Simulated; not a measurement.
# Calculations on C₂H₄FO

**1. Relaxation**

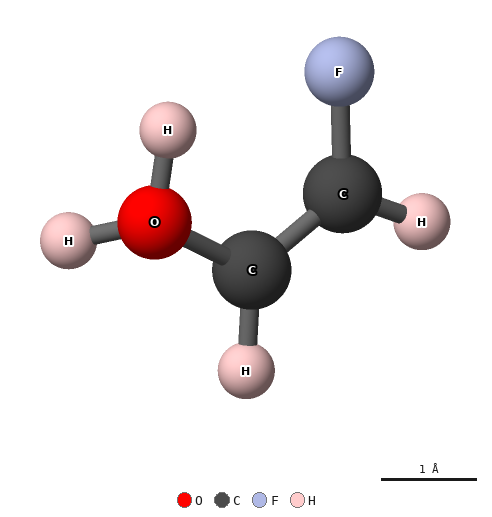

C2H4FO (charge +1), before the relaxation. Style: ball-and-stick. Shown at a tilt.

The run was meant to prepare an end point of a later path (torsion) calculation, from a guessed geometry; whether the relaxed structure still is that end point isn't judged here.

Computed with RKS PBE/def2-SVP.

The input:
```yaml
crystal:
  periodic: [false, false, false]
  atoms:
    - { symbol: O, position_ang: [-0.21551, 1.20044, -0.37982] }
    - { symbol: C, position_ang: [0.3192, 0.16295, 0.46208] }
    - { symbol: C, position_ang: [0.25498, -1.10076, 0.07915] }
    - { symbol: F, position_ang: [-0.36621, -1.41025, -1.04745] }
    - { symbol: H, position_ang: [-0.62627, 0.78786, -1.18014] }
    - { symbol: H, position_ang: [-0.8504, 1.77895, 0.10018] }
    - { symbol: H, position_ang: [0.81257, 0.52179, 1.34897] }
    - { symbol: H, position_ang: [0.67164, -1.94096, 0.61702] }
total_charge: 1
basis:
  gaussian: { orbitals: def2-SVP }
hamiltonian:
  xc: pbe
relax:
  f_tol: 0.015
  max_steps: 40
output:
  orbitals: {}
```

Run as
```bash
dft run input.yaml --threads 1 --pin off --max-ram 2048MiB --backend cpu --events-out ev --progress --plain --runs-dir out
```

Predict the outcome.

Over 7 accepted moves (8 points after the start) the energy falls by 0.069 eV. Largest force component: 0.76 eV/Å at the start, 0.0035 eV/Å at the end. The line search rejected the trial step at point 3 of the run, counted from 0. The largest moves after the best rigid fit, 0.083 Å, are those of H6 and H7. By element the largest moves are H 0.083 Å, F 0.076 Å, C 0.056 Å, O 0.025 Å. Among the contacts that change: O1–C2 1.439 → 1.462 Å, C2–H7 1.076 → 1.096 Å, C2–C3 1.322 → 1.339 Å, O1–H6 0.984 → 0.992 Å. Among the angles between lasting bonds that change: C3–C2–H7 125.4° → 130.7°, O1–C2–C3 120.1° → 115.9°, C2–O1–H6 112.2° → 114.6°.

Step by step:

```csv
step,"E − E(0), eV","largest force component, eV/Å",note
0,0.0000,0.7616,
1,-0.0510,0.4143,
2,-0.0586,0.3450,
3,-0.0541,0.5632,rejected
4,-0.0676,0.1070,
5,-0.0680,0.0463,
6,-0.0686,0.0260,
7,-0.0687,0.0160,
8,-0.0687,0.0035,
```

The structure at the end:

```xyz
8

O    -0.2217    1.1811   -0.3652
C     0.3452    0.1569    0.5108
C     0.2395   -1.1068    0.0799
F    -0.4098   -1.3492   -1.0568
H    -0.5794    0.7735   -1.2016
H    -0.9151    1.7500    0.0585
H     0.8703    0.5741    1.3776
H     0.6710   -1.9795    0.5968
```

After the run, drawn alike:

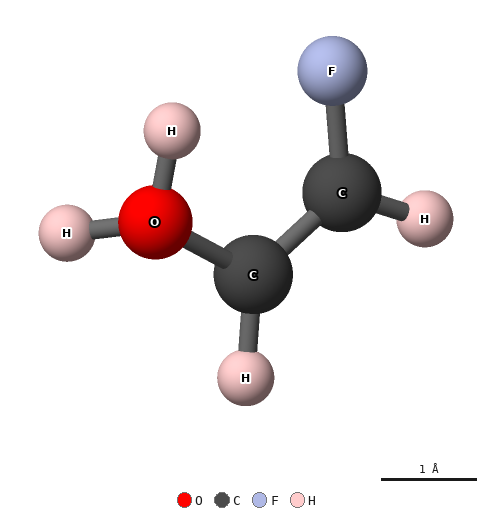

**2. Relaxation**

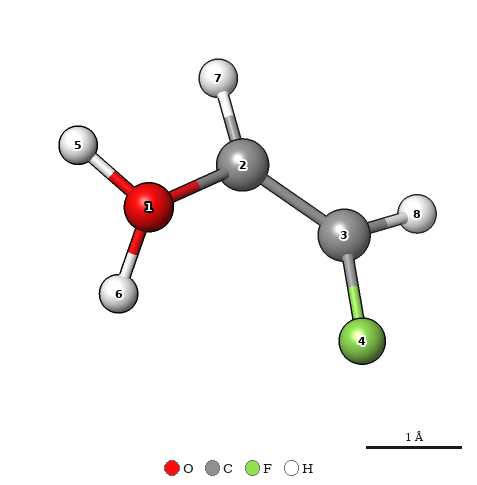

C2H4FO (charge +1), before the relaxation. Style: ball-and-stick. Shown at a tilt.

The run was meant to prepare an end point of a later path (torsion) calculation, from a guessed geometry; whether the relaxed structure still is that end point isn't judged here.

The calculation used RKS PBE/def2-SVP.

Input
```yaml
crystal:
  periodic: [false, false, false]
  atoms:
    - { symbol: O, position_ang: [-0.21551, 1.20044, -0.37982] }
    - { symbol: C, position_ang: [0.3192, 0.16295, 0.46208] }
    - { symbol: C, position_ang: [0.87621, 0.47051, 1.6209] }
    - { symbol: F, position_ang: [1.00193, 1.74135, 1.96739] }
    - { symbol: H, position_ang: [-0.62627, 0.78786, -1.18014] }
    - { symbol: H, position_ang: [-0.8504, 1.77895, 0.10018] }
    - { symbol: H, position_ang: [0.15536, -0.83528, 0.09404] }
    - { symbol: H, position_ang: [1.25852, -0.23951, 2.34101] }
total_charge: 1
basis:
  gaussian: { orbitals: def2-SVP }
hamiltonian:
  xc: pbe
relax:
  f_tol: 0.015
  max_steps: 40
output:
  orbitals: {}
```

Run as
```bash
dft run input.yaml --threads 1 --pin off --max-ram 2048MiB --backend cpu --events-out ev --progress --plain --runs-dir out
```

What does the optimiser find from here?

Over 14 accepted moves (18 points after the start) the energy falls by 0.182 eV. The largest force component goes from 1.4 to 0.0086 eV/Å. The line search rejected the trial steps at points 9, 13, 15, 17 of the run, counted from 0. The forces were under the threshold at step 16 (counted from 0), but the run went on from there. The largest move after the best rigid fit is that of H6, 0.72 Å. Largest moves by element: H 0.72 Å, F 0.39 Å, O 0.16 Å, C 0.13 Å. Near-neighbour distances that change, for instance: O1–C2 1.439 → 1.462 Å, C2–H7 1.076 → 1.096 Å, C2–C3 1.322 → 1.339 Å, O1–H6 0.984 → 0.997 Å. Bond angles that change, for instance: C2–O1–H5 109.1° → 114.7°, C3–C2–H7 125.4° → 130.7°, O1–C2–C3 120.1° → 115.9°. Among other motions, groups turn about O1–C2 by about 60°.

Step by step:

```
step  E − E(0), eV  largest force component, eV/Å      note
   0        0.0000                         1.3966          
   1       -0.0682                         0.7560          
   2       -0.0870                         0.4067          
   3       -0.0915                         0.5461          
   4       -0.0983                         0.1517          
   5       -0.1007                         0.0563          
   6       -0.1037                         0.1258          
   7       -0.1079                         0.1523          
   8       -0.1342                         0.1535          
   9       -0.1318                         0.7587  rejected
  10       -0.1469                         0.1275          
  11       -0.1612                         0.2832          
  12       -0.1758                         0.1505          
  13       -0.0725                         1.3050  rejected
  14       -0.1807                         0.1151          
  15       -0.1513                         0.8447  rejected
  16       -0.1824                         0.0142          
  17       -0.1820                         0.1375  rejected
  18       -0.1824                         0.0086
```

The structure at the end:

```xyz
8

O    -0.2142    1.0666   -0.4582
C     0.3486    0.0422    0.4199
C     0.7756    0.4682    1.6155
F     0.6096    1.7493    1.9391
H    -1.1395    0.8845   -0.7666
H    -0.1681    1.9646   -0.0272
H     0.4293   -0.9402   -0.0593
H     1.2777   -0.1679    2.3625
```

After the run, drawn alike:

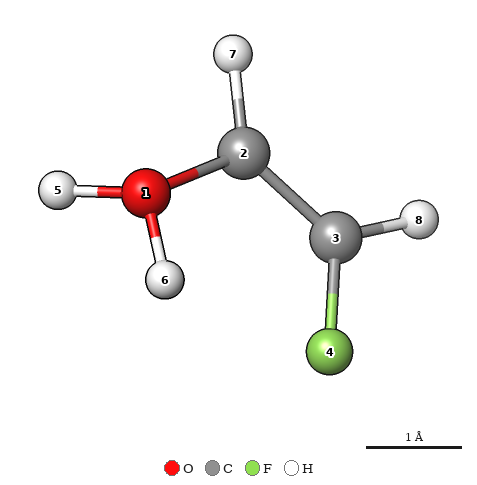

**3. Path**

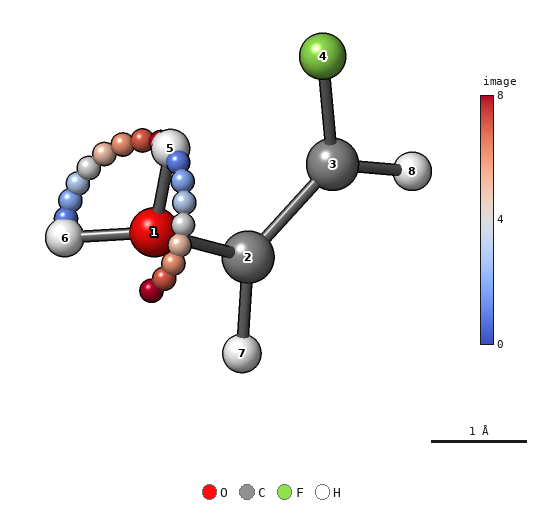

A nudged-elastic-band calculation for C2H4FO (charge +1). Images are numbered from 0 (start) to 8 (end). The start is drawn whole; smaller spheres mark the moving atoms (H) in the later images, joined by lines and coloured by the number of the image. Style: ball-and-stick. Shown at a tilt.

Method: RKS PBE/def2-SVP. Run with 7 movable images; climbing image; force threshold 0.05 eV/Å; iteration limit 60; starting path by image-dependent pair potential.

Question: What moves, how far, and at what cost in energy?

Answer: The motion is a rotation about the O1–C2 bond by about 115°. No bond forms or breaks between the ends. Among the angles between lasting bonds that change up to the highest image: C2–O1–H5 110.8° → 115.1°, C2–C3–F4 119.0° → 121.4°. The barrier is about 0.040 eV in both directions, with image 4 at the top; the ends have the same energy. The band converged in 5 iterations. The largest component of the band force went from 0.47 to 0.037 eV/Å. The climbing image converged on the top of the path. Its vibrational analysis gives one imaginary mode (143i cm⁻¹), as a transition state must have.

The run took about 30 core-seconds on a shared host.
